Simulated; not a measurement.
Run report: SiH$_{2}$F$_{3}$, geometry relaxation

The run: geometry relaxation of SiH$_{2}$F$_{3}$, multiplicity 2. Method and program: UKS PBE-D4/6-31G*.

The input holds or restrains some coordinates. It belongs to a series of runs on one base structure; here: pulled along the bonds that form and break, towards end A.

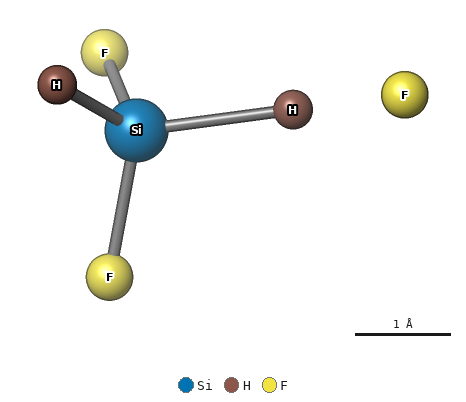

*The structure as given in the input (ball-and-stick view, seen at a tilt).*

Bond lengths as drawn: F–Si 1.59 Å and H–Si 1.46 to 1.71 Å.

## Key numbers

- outcome: converged under the restraints of the input
- total energy: −16047.8176 eV
- mean-field energy: −16047.7524 eV
- ⟨S²⟩: 0.751
- largest force (length of the vector) at the end, held atoms and coordinates included: 1.059 eV/Å
- hardware: 2 threads of AMD EPYC (Zen 3), 32 GiB of memory available, shared host
- wall time: 15 s (CPU time 30 s)
- peak memory: 0.15 GiB

## Input
```yaml
crystal:
  periodic: [false, false, false]
  atoms:
    - { symbol: Si, position_ang: [0.0, 0.0, 0.0] }
    - { symbol: H, position_ang: [0.0, 0.0, 1.71] }
    - { symbol: F, position_ang: [1.4994, 0.0, -0.5295] }
    - { symbol: H, position_ang: [-0.6877, 1.1914, -0.4862] }
    - { symbol: F, position_ang: [-0.7489, -1.2974, -0.5295] }
    - { symbol: F, position_ang: [0.0, 0.0, 2.93] }
magnetization:
  spin_polarized: true
  initial_magnetization: 1
basis:
  gaussian: { orbitals: "6-31G*" }
hamiltonian:
  xc: pbe
  dispersion: d4
relax:
  f_tol: 0.15
  max_steps: 25
  restrain:
    - { distance: [1, 5], at: 2.12, k: 30.0 }
    - { distance: [0, 1], at: 1.46, k: 30.0 }
```

Launched with:
```bash
dft run input.yaml --threads 2 --pin off --max-ram 3072MiB --backend cpu --events-out ev --progress --plain --runs-dir out
```

## The program's output
```
The last accepted step is kept in [file] (removed where the run ends without a failure and the disk answers)
Engine: dft, x86_64-unknown-linux-gnu
Functional definition: PBE
  parameter kappa = 0.804
  parameter beta = 0.06672455060314922
  exchange = pbe_x(kappa = kappa, mu = beta*pi^2/3)
  correlation = pbe_c(beta = beta)
678 factors; their error is unknown
mean field evaluation 1: about -16045.0719 eV, gradient 3.4e1 eV
mean field evaluation 2: about -16019.2932 eV, gradient 8.7e1 eV
mean field evaluation 4: about -16048.6089 eV, gradient 5.7e0 eV
mean field evaluation 8: about -16048.6617 eV, gradient 1.0e-1 eV
mean field evaluation 16: about -16048.6618 eV, gradient 3.1e-5 eV
mean field -16048.66177838 eV, -589.7774421818 hartree, gradient 3.1e-5 eV, S^2 0.752265; 2 other end points of the search recorded, 0 dependent functions left out
the calculation of the forces begins
reference -16048.66181046 eV, -589.7774433608 hartree; 22, 21 occupied and 46, 47 virtual orbitals, 678 factors
relax step   1: F+E_penalty+E_count = -16048.73659817 eV  Δ(F+E_penalty+E_count) = +0.000e0 eV  max|allowed force component| = 1.932e0 eV/Å  E_restraint = 13.08750000 eV  max|allowed force component, restraints' pulls added| = 3.258e1 eV/Å  Δτ_max = 0.0000 Å  (53 SCF iters, accepted)
  distance H 1 - F 5 = 1.2200 Å
  distance Si 0 - H 1 = 1.7100 Å
these checks for a lower state are left out or cut short: starts, cluster_reference, orbital_swaps, neighbouring_geometries, increment
678 factors; their error is unknown
mean field evaluation 32: about -16048.1345 eV, gradient 4.5e-5 eV
mean field -16048.13452985 eV, -589.7580661557 hartree, gradient 5.8e-6 eV, S^2 0.751842; 0 other end points of the search recorded, 0 dependent functions left out
the calculation of the forces begins
reference -16048.13456141 eV, -589.7580673156 hartree; 22, 21 occupied and 46, 47 virtual orbitals, 678 factors
relax step   2: F+E_penalty+E_count = -16048.20422018 eV  Δ(F+E_penalty+E_count) = +5.324e-1 eV  max|allowed force component| = 1.357e0 eV/Å  E_restraint = 3.96848612 eV  max|allowed force component, restraints' pulls added| = 1.565e1 eV/Å  Δτ_max = 0.1952 Å  (37 SCF iters, accepted)
  distance H 1 - F 5 = 1.6086 Å
  distance Si 0 - H 1 = 1.5154 Å
these checks for a lower state are left out or cut short: starts, cluster_reference, orbital_swaps, neighbouring_geometries, increment
678 factors; their error is unknown
mean field -16047.76621172 eV, -589.7445307142 hartree, gradient 7.3e-6 eV, S^2 0.751190; 0 other end points of the search recorded, 0 dependent functions left out
the calculation of the forces begins
reference -16047.76624276 eV, -589.7445318548 hartree; 22, 21 occupied and 46, 47 virtual orbitals, 678 factors
relax step   3: F+E_penalty+E_count = -16047.83335405 eV  Δ(F+E_penalty+E_count) = +3.709e-1 eV  max|allowed force component| = 2.518e0 eV/Å  E_restraint = 0.51923566 eV  max|allowed force component, restraints' pulls added| = 4.789e0 eV/Å  Δτ_max = 0.1949 Å  (47 SCF iters, accepted)
  distance H 1 - F 5 = 1.9384 Å
  distance Si 0 - H 1 = 1.4194 Å
these checks for a lower state are left out or cut short: starts, cluster_reference, orbital_swaps, neighbouring_geometries, increment
678 factors; their error is unknown
mean field -16047.74972683 eV, -589.7439249054 hartree, gradient 8.8e-6 eV, S^2 0.751082; 0 other end points of the search recorded, 0 dependent functions left out
the calculation of the forces begins
reference -16047.74975758 eV, -589.7439260357 hartree; 22, 21 occupied and 46, 47 virtual orbitals, 678 factors
relax step   4: F+E_penalty+E_count = -16047.81489334 eV  Δ(F+E_penalty+E_count) = +1.846e-2 eV  max|allowed force component| = 1.094e0 eV/Å  E_restraint = 0.00727962 eV  max|allowed force component, restraints' pulls added| = 1.883e-1 eV/Å  Δτ_max = 0.1937 Å  (56 SCF iters, accepted)
  distance H 1 - F 5 = 2.1044 Å
  distance Si 0 - H 1 = 1.4756 Å
these checks for a lower state are left out or cut short: starts, cluster_reference, orbital_swaps, neighbouring_geometries, increment
678 factors; their error is unknown
mean field evaluation 64: about -16047.7524 eV, gradient 1.7e-5 eV
mean field -16047.75238929 eV, -589.7440227490 hartree, gradient 5.9e-6 eV, S^2 0.751083; 0 other end points of the search recorded, 0 dependent functions left out
the calculation of the forces begins
reference -16047.75242006 eV, -589.7440238799 hartree; 22, 21 occupied and 46, 47 virtual orbitals, 678 factors
relax step   5: F+E_penalty+E_count = -16047.81754773 eV  Δ(F+E_penalty+E_count) = -2.654e-3 eV  max|allowed force component| = 1.059e0 eV/Å  E_restraint = 0.00890832 eV  max|allowed force component, restraints' pulls added| = 1.081e-1 eV/Å  Δτ_max = 0.0094 Å  (51 SCF iters, accepted)
  distance H 1 - F 5 = 2.1029 Å
  distance Si 0 - H 1 = 1.4774 Å
678 factors; their error is unknown
mean field evaluation 96: about -16047.2070 eV, gradient 7.6e0 eV
```

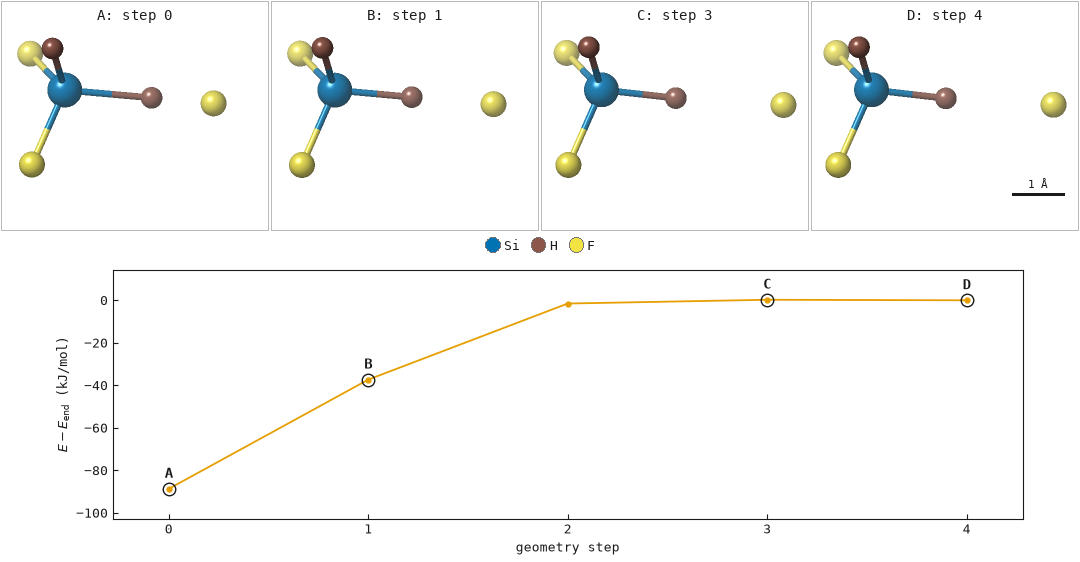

*Frames of the restrained relaxation (ball-and-stick view, seen at a tilt) above the curves, on which the letters mark them (the first geometry is step 0 here and step 1 in the log).*

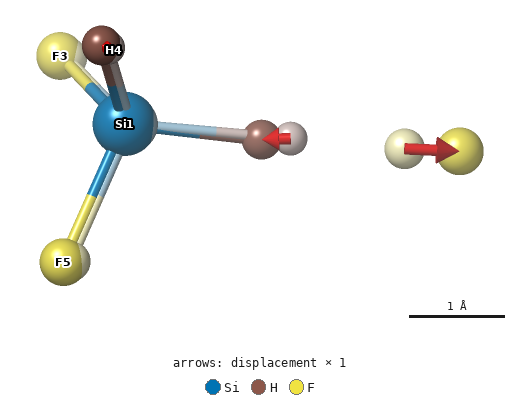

*Start (faint) and end (solid) with the displacements as red arrows, at true length (ball-and-stick view, seen at a tilt). The two geometries are laid on each other by the best rigid fit.*

After 4 geometry steps the energy has risen by 88.7 kJ/mol. Largest force component: 1.9 eV/Å at the start, 1.1 eV/Å at the end. F6 moves most after the best rigid fit: 0.58 Å. By element the largest moves are F 0.58 Å, H 0.31 Å, Si 0.06 Å. Distances before and after: Si1–H2 1.710 → 1.477 Å, Si1–H4 1.459 → 1.495 Å, Si1–F3 1.590 → 1.605 Å. Among the angles that change: H2–Si1–H4 109.5° → 112.0°. (Atoms are counted from 1 in the order of the input.)

```
mean field -16047.75238929 eV, -589.7440227490 hartree, gradient 5.9e-6 eV, S^2 0.751083; 8 other end points of the search recorded, 0 dependent functions left out
the calculation of the forces begins
reference -16047.75242006 eV, -589.7440238799 hartree; 22, 21 occupied and 46, 47 virtual orbitals, 678 factors
Total energy: -16047.81757850 eV, -589.7464184084 hartree
Atom 0 at     0.000274     0.000105    -0.063911 Å, force    -0.072507     0.128973    -0.447923 eV/Å
Atom 1 at     0.034233    -0.058864     1.411928 Å, force     0.007561    -0.013276     1.059213 eV/Å
Atom 2 at     1.512264     0.004585    -0.603485 Å, force     0.078336    -0.019788    -0.039086 eV/Å
Atom 3 at    -0.704954     1.221685    -0.558272 Å, force     0.001006    -0.001761     0.008805 eV/Å
Atom 4 at    -0.759521    -1.306996    -0.603615 Å, force    -0.023006    -0.079402    -0.039796 eV/Å
Atom 5 at    -0.019495     0.033486     3.512156 Å, force     0.008609    -0.014747    -0.541212 eV/Å
Dipole moment:    -0.107156     0.185602    -0.265621 e Å
```

## Trajectory as extended XYZ (Å, eV, eV/Å), 5 frames, from step=1 to step=5
```
6
Properties=species:S:1:pos:R:3:forces:R:3 step=1 energy=-16048.73660
Si    0.0000    0.0000    0.0000    0.0370   0.0151   0.6371
H     0.0000    0.0000    1.7100    0.0371  -0.0639   1.9234
F     1.4994    0.0000   -0.5295    0.6529  -0.0132  -0.1884
H    -0.6877    1.1914   -0.4862   -0.3734   0.6475  -0.2349
F    -0.7489   -1.2974   -0.5295   -0.3378  -0.6123  -0.2048
F     0.0000    0.0000    2.9300   -0.0156   0.0269  -1.9323
6
Properties=species:S:1:pos:R:3:forces:R:3 step=2 energy=-16048.20422
Si    0.0013   -0.0021    0.0011   -0.0995   0.2189  -0.1581
H     0.0034   -0.0058    1.5166    0.0457  -0.0789   1.3567
F     1.5080   -0.0025   -0.5287    0.3160  -0.0309  -0.0494
H    -0.6976    1.2087   -0.4906   -0.1151   0.1999  -0.0752
F    -0.7511   -1.3064   -0.5288   -0.1448  -0.3131  -0.0591
F    -0.0012    0.0021    3.1252   -0.0023   0.0039  -1.0148
6
Properties=species:S:1:pos:R:3:forces:R:3 step=3 energy=-16047.83335
Si   -0.0022    0.0043   -0.0376    0.0141  -0.0071  -1.1831
H     0.0067   -0.0114    1.3816    0.0373  -0.0644   2.5178
F     1.5177   -0.0051   -0.5355    0.2246   0.0014  -0.1958
H    -0.7025    1.2172   -0.4980   -0.1574   0.2736  -0.2815
F    -0.7538   -1.3162   -0.5357   -0.1186  -0.2036  -0.1995
F    -0.0030    0.0051    3.3200    0.0000   0.0001  -0.6579
6
Properties=species:S:1:pos:R:3:forces:R:3 step=4 energy=-16047.81489
Si    0.0007   -0.0006   -0.0650   -0.1148   0.2043  -0.4250
H     0.0297   -0.0511    1.4094    0.0122  -0.0212   1.0936
F     1.5125    0.0046   -0.5998    0.1328  -0.0294  -0.0642
H    -0.7044    1.2207   -0.5618    0.0052  -0.0088   0.0012
F    -0.7597   -1.3072   -0.5999   -0.0425  -0.1327  -0.0655
F    -0.0161    0.0276    3.5119    0.0071  -0.0122  -0.5402
6
Properties=species:S:1:pos:R:3:forces:R:3 step=5 energy=-16047.81755
Si    0.0003    0.0001   -0.0639   -0.0725   0.1290  -0.4479
H     0.0342   -0.0589    1.4119    0.0076  -0.0133   1.0592
F     1.5123    0.0046   -0.6035    0.0783  -0.0198  -0.0391
H    -0.7050    1.2217   -0.5583    0.0010  -0.0018   0.0088
F    -0.7595   -1.3070   -0.6036   -0.0230  -0.0794  -0.0398
F    -0.0195    0.0335    3.5122    0.0086  -0.0147  -0.5412
```
